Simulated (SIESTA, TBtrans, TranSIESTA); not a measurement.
# Green-function transport: Mo chain with one bond drawn out by 1.4 Å, part 2 of 4

Wanted: T(E) and the current-voltage curve of Mo chain with one bond drawn out by 1.4 Å. The current runs along the third cell vector; the first and last atoms are layers of the leads.

SIESTA 5.4.2, TranSIESTA 5.4.2 and TBtrans 5.4.2; PBE, numerical atomic orbitals (DZP), PseudoDojo norm-conserving files converted to PSML; Green functions with half-infinite leads (the session's first sound run).

So far. Step 2 (One principal layer of the lead): SIESTA lists orbital radii in bohr. The longest on the lead's atoms, 7.78 bohr, is 4.12 Å, so two such orbitals overlap up to 8.23 Å; the nearest atoms of layers two apart are 11.25 Å apart. The projectors of the pseudopotentials let the Hamiltonian reach a little farther than the overlap. Step 3 (Self-consistent junction, 0 V, case first run): The open region is not held to a fixed charge; it ends 0.0036 electron over neutrality, which is small.

**4. T(E) at 0 V, case first run**

This step: PBE, numerical atomic orbitals (DZP), PseudoDojo norm-conserving files converted to PSML; open system by non-equilibrium Green functions (TBtrans 5.4.2).

T(E) comes from the Green function of the saved Hamiltonian with both leads attached, energy by energy.

The input, TBT.fdf:

```
TS.Voltage 0 eV
%block TBT.k
  1 0 0 0.0
  0 1 0 0.0
  0 0 1 0.0
%endblock TBT.k
%block TBT.Contour.line
  from -2.0125 eV to 2.0125 eV
  delta 0.025 eV
  method mid-rule
%endblock TBT.Contour.line
TBT.T.Bulk true
TBT.DOS.Gf true
TBT.T.Eig 3
TBT.Elecs.Eta 0.0001 eV
TBT.DOS.A true
TBT.Current.Orb true
%include DEV.fdf
```

On the command line:

```console
$ OMP_NUM_THREADS=1 mpirun -n 4 tbtrans TBT.fdf > main.tbt0.out
```

The program printed:

```text
[set-up: chosen lines alone; mixer, timer, moment and ruler lines and repeats of a warning are left out throughout]
                           *  WELCOME TO TBtrans  *
reinit: Reading from file TBT.fdf
reinit: System Label: DEV
tbt: Number of transport k-points = 1
tbt: Electronic temperature (reference)             =  300.0000 K
tbt: No applied bias
tbt:           >> Electrodes <<
tbt: >> Left
tbt:   Chemical shift                               =    0.000000 eV
tbt:   Electronic temperature                       =  300.000000 K
tbt:   Electrode self-energy imaginary Eta          =  0.1000E-03 eV
tbt: >> Right
tbt:   Chemical shift                               =    0.000000 eV
tbt:   Electronic temperature                       =  300.000000 K
tbt:   Electrode self-energy imaginary Eta          =  0.1000E-03 eV
ts:              >> TBtrans contour <<
 Left principal cell is perfect!
 Right principal cell is perfect!
Region (4): [A]-device
  [ 5 -- 8 ]
  [ 1 -- 4 ]
  [ 5 -- 7 ]
  [ 9 -- 12 ]
  [ 6 -- 8 ]
Region (3): [TRI] device region
tbt: [memory] sum of electrode and sparse: 1.079 MB
tbt: Estimated file size of DEV.TBT.nc: 2.933 MB
[...]
Currents (ensure entire Fermi function window):
Left -> Right, V [V] / I [A]:  0.00000     V /  0.00000     A
Left -> Right, V [V] / P [W]:  0.00000     V /  0.00000     W
```

Run time: 2.8 s. Hardware: 4 MPI ranks of Arm Neoverse V1, shared host; peak memory 0.18 GiB.

Numbers from this step:

- transmission at the Fermi level: 1.170
- open channels of the lead: 5.997
- conductance: 1.170 G₀
- thermopower: -0.4687 μV/K

One spin. The transmission by energy, zero at the Fermi level:

```
energy (eV)  transmission
    -2.0000         0.221
    -1.7500         0.280
    -1.5000         0.591
    -1.2500         0.811
    -1.0000         0.934
    -0.7500          1.02
    -0.5000          1.09
    -0.2500          1.14
     0.0000          1.17
     0.2500          1.19
     0.5000          1.20
     0.7500          1.22
     1.0000          1.24
     1.2500          1.26
     1.5000          1.29
     1.7500          1.31
     2.0000          1.25
```

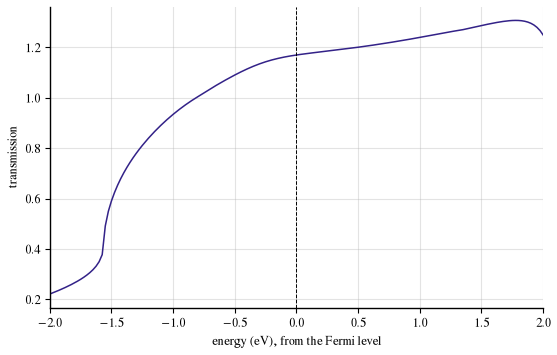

Transmission against energy.

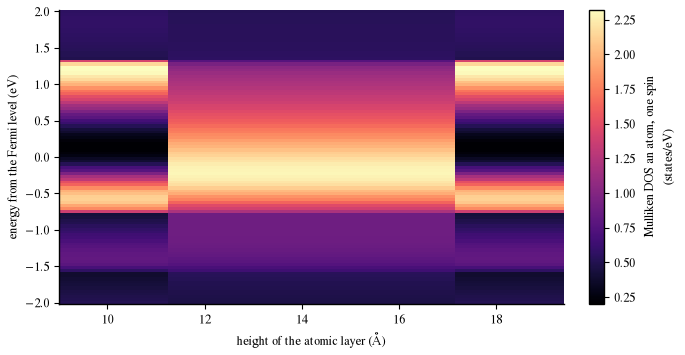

Mulliken DOS an atom, one spin over height of the atomic layer and energy from the Fermi level.

One spin. Open channels of the lead against energy, zero at the Fermi level:

```
energy (eV)  open channels of the lead
     -2.000                       3.00
     -1.500                       4.00
     -1.000                       4.00
     -0.500                       6.00
      0.000                       6.00
      0.500                       6.00
      1.000                       6.00
      1.500                       4.00
      2.000                       4.00
```

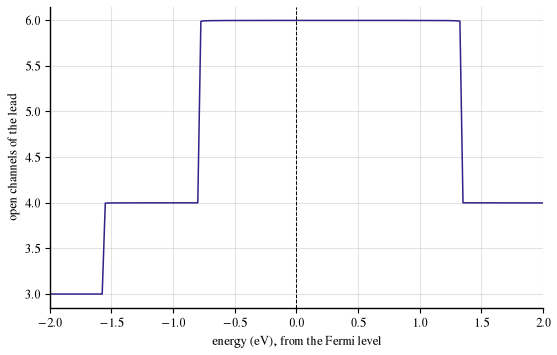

Open channels of the lead against energy.

One spin; device region. The density of states, device by energy, zero at the Fermi level; read off at these points:

```
energy (eV)  density of states, device (states/eV)
      -2.00                                   1.95
      -1.80                                   1.86
      -1.60                                   1.83
      -1.40                                   3.25
      -1.32                                   3.29
      -1.20                                   3.22
      -1.00                                   2.94
      -0.80                                   2.63
      -0.60                                   7.62
      -0.50                                   7.98
      -0.40                                   7.73
      -0.20                                   6.30
       0.00                                   4.91
       0.20                                   4.28
       0.40                                   4.32
       0.60                                   4.80
       0.80                                   5.54
       1.00                                   6.39
       1.18                                   6.84
       1.20                                   6.81
       1.40                                   2.11
       1.60                                   2.17
       1.80                                   2.20
       2.00                                   2.16
```

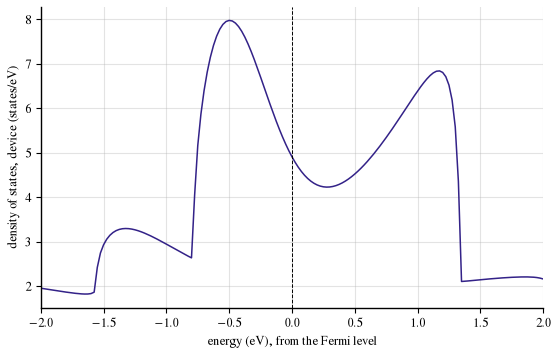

Density of states, device, plotted against energy.

The eigenchannel transmission by energy, zero at the Fermi level:

```
energy (eV)  channel 1  channel 2 = channel 3
    -2.0000      0.200                 0.0105
    -1.7500      0.250                 0.0149
    -1.5000      0.548                 0.0202
    -1.2500      0.749                 0.0265
    -1.0000      0.854                 0.0337
    -0.7500      0.918                 0.0415
    -0.5000      0.955                 0.0499
    -0.2500      0.974                 0.0586
     0.0000      0.983                 0.0675
     0.2500      0.988                 0.0766
     0.5000      0.992                 0.0860
     0.7500      0.995                 0.0960
     1.0000      0.997                  0.107
     1.2500      0.999                  0.119
     1.5000      1.000                  0.132
     1.7500      1.000                  0.142
     2.0000      0.999                  0.114
```

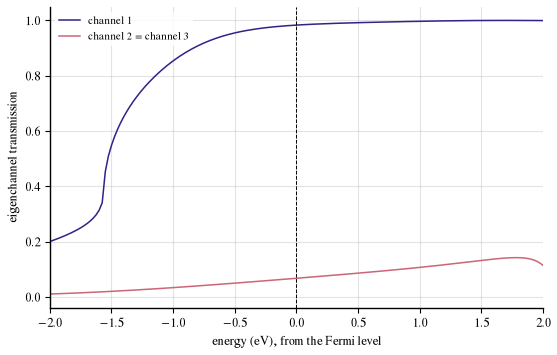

Eigenchannel transmission, plotted against energy.

The conductance is 1.17 G0. The largest eigenchannels at the Fermi level pass 0.98, 0.067 and 0.067. By hand: With G0 = 2e²/h = 77.48 µS, G = 1.17 × 77.48 µS = 90.6 µS, a resistance of 11.0 kΩ. Mott's formula S = −(π²k²T/3e) d ln T/dE has the factor 7.33 µV/K × eV at 300 K; T(−0.05 eV) = 1.166 and T(+0.05 eV) = 1.173 give a slope of 0.0627 per eV and S ≈ -0.460 µV/K, against -0.469 from the full integral.

**5. Self-consistent junction under bias, bias 0.25 V**

This step: PBE, numerical atomic orbitals (DZP), PseudoDojo norm-conserving files converted to PSML; open system by non-equilibrium Green functions (TranSIESTA 5.4.2).

The lower lead's level is set to +0.125 eV and the upper one's to -0.125 eV. The run starts from the density of the voltage before, since a large jump in bias often fails to converge.

The input, DEV.fdf:

```
SystemLabel DEV
NumberOfAtoms 12
NumberOfSpecies 1
%block ChemicalSpeciesLabel
  1 42 Mo
%endblock ChemicalSpeciesLabel
LatticeConstant 1.0 Ang
%block LatticeVectors
  9.000000 0.000000 0.000000
  0.000000 9.000000 0.000000
  0.000000 0.000000 28.400000
%endblock LatticeVectors
AtomicCoordinatesFormat Ang
%block AtomicCoordinatesAndAtomicSpecies
  4.500000 4.500000 1.125000 1
  4.500000 4.500000 3.375000 1
  4.500000 4.500000 5.625000 1
  4.500000 4.500000 7.875000 1
  4.500000 4.500000 10.125000 1
  4.500000 4.500000 12.375000 1
  4.500000 4.500000 16.025000 1
  4.500000 4.500000 18.275000 1
  4.500000 4.500000 20.525000 1
  4.500000 4.500000 22.775000 1
  4.500000 4.500000 25.025000 1
  4.500000 4.500000 27.275000 1
%endblock AtomicCoordinatesAndAtomicSpecies
XC.Functional GGA
XC.Authors PBE
PAO.BasisSize DZP
PAO.EnergyShift 0.01 Ry
PAO.SplitNorm 0.15
Mesh.Cutoff 300 Ry
ElectronicTemperature 300 K
Spin non-polarized
MaxSCFIterations 120
SCF.MustConverge true
SCF.DM.Tolerance 0.002
SCF.H.Tolerance 0.03 eV
TS.SCF.DM.Tolerance 0.0001
TS.SCF.H.Tolerance 3.675e-04 Ry
SCF.Mixer.Method Pulay
SCF.Mixer.Weight 0.1
SCF.Mixer.History 4
WriteMullikenPop 1
%block kgrid.MonkhorstPack
  1 0 0 0.0
  0 1 0 0.0
  0 0 6 0.0
%endblock kgrid.MonkhorstPack
%block TS.Elecs
  Left
  Right
%endblock TS.Elecs
%block TS.Elec.Left
  HS ELEC.TSHS
  DM-init bulk
  chemical-potential Left
  semi-inf-direction -A3
  electrode-position 1
  bulk true
  Eta 0.0001 eV
  Out-of-core true
  tbt.Out-of-core false
%endblock TS.Elec.Left
%block TS.Elec.Right
  HS ELEC.TSHS
  DM-init bulk
  chemical-potential Right
  semi-inf-direction +A3
  electrode-position end -1
  bulk true
  Eta 0.0001 eV
  Out-of-core true
  tbt.Out-of-core false
%endblock TS.Elec.Right
%block TS.ChemPots
  Left
  Right
%endblock TS.ChemPots
%block TS.ChemPot.Left
  mu V/2
  contour.eq
    begin
      C-Left
      T-Left
    end
%endblock TS.ChemPot.Left
%block TS.Contour.C-Left
  part circle
  from -80.0 eV + V/2 to -10 kT + V/2
  points 40
  method g-legendre
%endblock TS.Contour.C-Left
%block TS.Contour.T-Left
  part tail
  from prev to inf
  points 10
  method g-fermi
%endblock TS.Contour.T-Left
%block TS.ChemPot.Right
  mu -V/2
  contour.eq
    begin
      C-Right
      T-Right
    end
%endblock TS.ChemPot.Right
%block TS.Contour.C-Right
  part circle
  from -80.0 eV - V/2 to -10 kT - V/2
  points 40
  method g-legendre
%endblock TS.Contour.C-Right
%block TS.Contour.T-Right
  part tail
  from prev to inf
  points 10
  method g-fermi
%endblock TS.Contour.T-Right
TS.Elecs.Neglect.Principal true
TS.Contours.Eq.Pole 2.5 eV
%block TS.Contours.nEq
  neq
%endblock TS.Contours.nEq
%block TS.Contour.nEq.neq
  part line
  from -|V|/2 - 5 kT to |V|/2 + 5 kT
  delta 0.02 eV
  method mid-rule
%endblock TS.Contour.nEq.neq
SaveElectrostaticPotential true
DM.UseSaveDM true
SolutionMethod transiesta
TS.Voltage 0.25 eV
TS.SCF.dQ.Converge false
TS.Contours.nEq.Eta 0.005 eV
```

On the command line:

```console
$ OMP_NUM_THREADS=1 mpirun -n 4 siesta DEV.fdf > main.scf0.25.out
```

The program printed:

```text
[set-up: chosen lines alone; mixer, timer, moment and ruler lines and repeats of a warning are left out throughout]
                           *  WELCOME TO SIESTA  *
reinit: Reading from file DEV.fdf
reinit: System Label: DEV
Semicore shell(s) with  8 electrons included in the valence for Mo
# WARNING: This information might be incomplete!
siesta: System type = chain
initatomlists: Number of atoms, orbitals, and projectors:     12   228   216
redata: Spin configuration                          = none
redata: Mesh Cutoff                                 =   300.0000 Ry
redata: Max. number of SCF Iter                     =      120
Total number of electrons:   168.000000
siesta: k-grid: Number of k-points = 4
ts: Voltage                                         =    0.2500 Volts
ts: Electronic temperature                          =  300.000000 K
ts: Solution method                                 =    BTD
ts:           >> Electrodes <<
ts: >> Left
ts:   Semi-infinite direction for electrode         = negative wrt. E3
ts:   Chemical shift                                =    0.125000 eV
ts:   Electronic temperature                        =  300.000000 K
ts:   Bulk H, S in electrode region                 =    T
ts: >> Right
ts:   Semi-infinite direction for electrode         = positive wrt. E3
ts:   Chemical shift                                =   -0.125000 eV
ts:   Electronic temperature                        =  300.000000 K
ts:   Bulk H, S in electrode region                 =    T
ts:            >> Residual contour <<
ts:    Number of poles                              =   16
ts:    Number of poles                              =   16
ts:          >> Equilibrium contour <<
ts:         >> non-Equilibrium contour <<
 Left principal cell is perfect!
 Right principal cell is perfect!
Attempting to read DM, EDM from TSDE file... Succeeded...
                     *  WELCOME TO TRANSIESTA  *
InitMesh: MESH = 96 x 96 x 300 = 2764800
InitMesh: Mesh cutoff (required, used) =   300.000   308.395 Ry
[...]
transiesta: Charge distribution, target =    168.00000
Total charge                  [Q]  :    168.00357
Device                        [D]  :     55.01602
Left                          [E1] :    54.93169
Left                 / device [C1] :     1.02792
Right                         [E2] :    54.93169
Right                / device [C2] :     1.02794
Other                         [O]  :      1.06831
Excess charge                [dQ]  :  3.56991E-03
ts-q:         D        E1        C1        E2        C2         dQ
ts-q:    54.938    54.932     1.090    54.932     0.946 -0.939E-01
[...]
iscf     Eharris(eV)        E_KS(eV)     FreeEng(eV)     dDmax    Ef(eV) dHmax(eV)
ts-scf:    1   -29618.827541   -29623.636036   -29623.636036  0.152303 -3.894209  5.967594
ts-q:    55.211    54.932     0.883    54.932     1.204  0.231E+00
ts-scf:    2   -29557.782203   -29607.636553   -29607.636553  0.558674 -3.894209 20.145347
ts-q:    55.100    54.932     1.046    54.932     1.035  0.113E+00
ts-scf:    3   -29626.554641   -29627.413620   -29627.413620  0.449270 -3.894209  1.199972
ts-q:    55.085    54.932     1.038    54.932     1.023  0.777E-01
ts-scf:    4   -29626.036304   -29626.751064   -29626.751064  0.024180 -3.894209  0.647044
ts-q:    55.137    54.932     1.039    54.932     1.024  0.133E+00
ts-scf:    5   -29627.237717   -29627.002027   -29627.002027  0.008709 -3.894209  0.942935
ts-q:    55.021    54.932     1.032    54.932     1.019  0.405E-02
ts-scf:    6   -29625.511180   -29626.280497   -29626.280497  0.013261 -3.894209  0.177051
ts-q:    55.018    54.932     1.033    54.932     1.019  0.190E-02
ts-scf:    7   -29626.356734   -29626.319859   -29626.319859  0.006244 -3.894209  0.084462
ts-q:    55.017    54.932     1.034    54.932     1.019  0.270E-02
ts-scf:    8   -29626.418075   -29626.369159   -29626.369159  0.002389 -3.894209  0.032174
ts-q:    55.008    54.932     1.034    54.932     1.021 -0.475E-02
ts-scf:    9   -29626.385333   -29626.378274   -29626.378274  0.002907 -3.894209  0.137166
ts-q:    55.018    54.932     1.034    54.932     1.021  0.481E-02
ts-scf:   10   -29626.448209   -29626.412764   -29626.412764  0.002742 -3.894209  0.025287
ts-q:    55.019    54.932     1.034    54.932     1.021  0.532E-02
ts-scf:   11   -29626.360713   -29626.386781   -29626.386781  0.001776 -3.894209  0.052895
ts-q:    55.017    54.932     1.034    54.932     1.021  0.340E-02
[... further lines left out ...]
ts-q:    55.017    54.932     1.034    54.932     1.021  0.324E-02
ts-scf:   20   -29626.381389   -29626.378619   -29626.378619  0.000332 -3.894209  0.010245
ts-q:    55.017    54.932     1.034    54.932     1.021  0.398E-02
ts-scf:   21   -29626.383197   -29626.380849   -29626.380849  0.000282 -3.894209  0.006670
ts-q:    55.017    54.932     1.034    54.932     1.021  0.338E-02
ts-scf:   22   -29626.368657   -29626.374803   -29626.374803  0.000106 -3.894209  0.005292
ts-q:    55.016    54.932     1.034    54.932     1.021  0.259E-02
ts-scf:   23   -29626.365363   -29626.370167   -29626.370167  0.000549 -3.894209  0.018543
ts-q:    55.017    54.932     1.034    54.932     1.021  0.333E-02
ts-scf:   24   -29626.378242   -29626.374137   -29626.374137  0.000501 -3.894209  0.005490
ts-q:    55.017    54.932     1.034    54.932     1.021  0.380E-02
ts-scf:   25   -29626.374070   -29626.374067   -29626.374067  0.000205 -3.894209  0.009044
ts-q:    55.017    54.932     1.034    54.932     1.021  0.338E-02
ts-scf:   26   -29626.362147   -29626.368144   -29626.368144  0.000180 -3.894209  0.007468
ts-q:    55.017    54.932     1.034    54.932     1.021  0.329E-02
ts-scf:   27   -29626.377054   -29626.372605   -29626.372605  0.000247 -3.894209  0.004437
ts-q:    55.017    54.932     1.034    54.932     1.021  0.335E-02
ts-scf:   28   -29626.363853   -29626.368229   -29626.368229  0.000166 -3.894209  0.002560
ts-q:    55.017    54.932     1.034    54.932     1.021  0.342E-02
ts-scf:   29   -29626.365384   -29626.366799   -29626.366799  0.000249 -3.894209  0.006383
ts-q:    55.017    54.932     1.034    54.932     1.021  0.329E-02
ts-scf:   30   -29626.367504   -29626.367164   -29626.367164  0.000198 -3.894209  0.001000
ts-q:    55.017    54.932     1.034    54.932     1.021  0.321E-02
ts-scf:   31   -29626.367647   -29626.367414   -29626.367414  0.000053 -3.894209  0.001856
SCF Convergence by DM+H criterion
max |DM_out - DM_in|         :     0.0000533700
max |H_out - H_in|      (eV) :     0.0018560169
     Q(TS) - Q(dev)          :     0.0032102815
SCF cycle converged after 31 iterations
[...]
siesta: E_KS(eV) =           -22877.0778
[...]
Max    4.883032    constrained
[...]
Max    4.883032    constrained
[...]
transiesta: Charge distribution, target =    168.00000
Total charge                  [Q]  :    168.00321
Device                        [D]  :     55.01661
Left                          [E1] :    54.93169
Left                 / device [C1] :     1.03369
Right                         [E2] :    54.93169
Right                / device [C2] :     1.02122
Other                         [O]  :      1.06831
Excess charge                [dQ]  :  3.21028E-03
[...]
siesta: Final energy (eV):
siesta:  Band Struct. =   -4731.960484
siesta:       Kinetic =    7375.977468
siesta:       Hartree =   17775.253324
siesta:         Edftu =       0.000000
siesta:       Eso     =       0.000000
siesta:    Ext. field =       0.000000
siesta:         Exch. =   -3100.011987
siesta:         Corr. =    -239.771334
siesta:     Bulk bias =       0.000000
siesta:   Exch.-corr. =   -3339.783321
siesta:  Ion-electron =  -44203.317317
siesta:       Ion-ion =    -485.207909
siesta:       Ekinion =       0.000000
siesta: D3 dispersion =       0.000000
siesta:         Total =  -22877.077755
ts:         E-dN  =      -0.105873
ts:     Band Stru =   -1588.576533
ts:       Kinetic =    2461.777242
ts:      Ion-elec =  -46038.406750
ts:         Total =  -29626.367414
siesta:         Fermi =      -3.894209
siesta: Atomic forces (eV/Ang):
siesta:      1    0.000000    0.000000   -0.137094
siesta:      2   -0.000000    0.000000   -0.002502
siesta:      3    0.000000    0.000000    0.271205
siesta:      4   -0.000000    0.000000   -0.867548
siesta:      5    0.000000   -0.000000    4.532598
siesta:      6    0.000000   -0.000000   -3.600199
siesta:      7   -0.000000   -0.000000    3.458228
siesta:      8   -0.000000    0.000000   -4.883032
siesta:      9    0.000000    0.000000    1.341944
siesta:     10   -0.000000   -0.000000   -0.092179
siesta:     11    0.000000    0.000000    0.011510
siesta:     12   -0.000000    0.000000   -0.146360
siesta: ----------------------------------------
siesta:    Tot    0.000000    0.000000   -0.113428
[...]
WARNING: BASIS_ENTHALPY and BASIS_HARRIS_ENTHALPY files are deprecated. They will be removed in future releases.
[...]
Mulliken Atomic Populations:
Atom #   charge [q] valence [e]  Species
     1     0.000001   13.999999  Mo
     2    -0.000008   14.000008  Mo
     3    -0.005063   14.005063  Mo
     4     0.022381   13.977619  Mo
     5    -0.124526   14.124526  Mo
     6     0.095546   13.904454  Mo
     7     0.112505   13.887495  Mo
     8    -0.127593   14.127593  Mo
     9     0.025452   13.974548  Mo
    10    -0.001915   14.001915  Mo
    11     0.000011   13.999989  Mo
    12    -0.000001   14.000001  Mo
--------------------
 Total    -0.003210
[...]
dhscf: Vacuum level (max, mean) =    0.108871   -0.057115 eV
[...]
Job completed
Job completed
```

It took 33 s on 4 MPI ranks; peak memory 1.1 GiB.

This step gave:

```
excess charge of the open region : 0.00321 e
```

The potential energy less that at 0 V, bias 0.25 V oscillates, so the rows of the table below give means over windows of 2 Å about each position, cut where the curve ends. Its maxima inside the range that stand out by 2 % of the span (Å: eV): 8.0: 0.129, 10.0: 0.115, 12.3: 0.128, 17.2: -0.0784, 23.7: -0.118. Its minima: 4.9: 0.117, 9.3: 0.110, 11.2: 0.0752, 16.1: -0.131, 20.4: -0.132.

Electrostatic, mean over the points within 1.5 Å of the atoms' projections. The potential energy less that at 0 V, bias 0.25 V by z; means over each step:

```
z (Å)  potential energy less that at 0 V, bias 0.25 V (eV)
    0                                                0.124
    2                                                0.121
    4                                                0.117
    6                                                0.119
    8                                                0.124
   10                                                0.105
   12                                                0.105
   14                                               0.0109
   16                                               -0.108
   18                                               -0.101
   20                                               -0.124
   22                                               -0.122
   24                                               -0.118
   26                                               -0.121
   28                                               -0.124
```

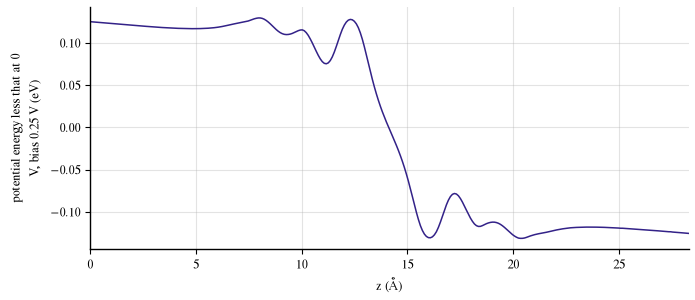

Potential energy less that at 0 V, bias 0.25 V, plotted against z.

The open region is not held to a fixed charge; it ends 0.0032 electron over neutrality, which is small.

(Continued in part 3 of 4.)

[Logs are printed without paths, hosts, clocks, repeated set-up lines and the standing remarks that a program may print on its own settings, such as how far it seeks lower states.]

[Hosts, paths, dates, database ids (printed as entryN), source tags and the programs' standing remarks are cut or masked in the printed files.]

[The hand estimate by Mott's formula is printed only where it lies within 25 % of the full integral.]
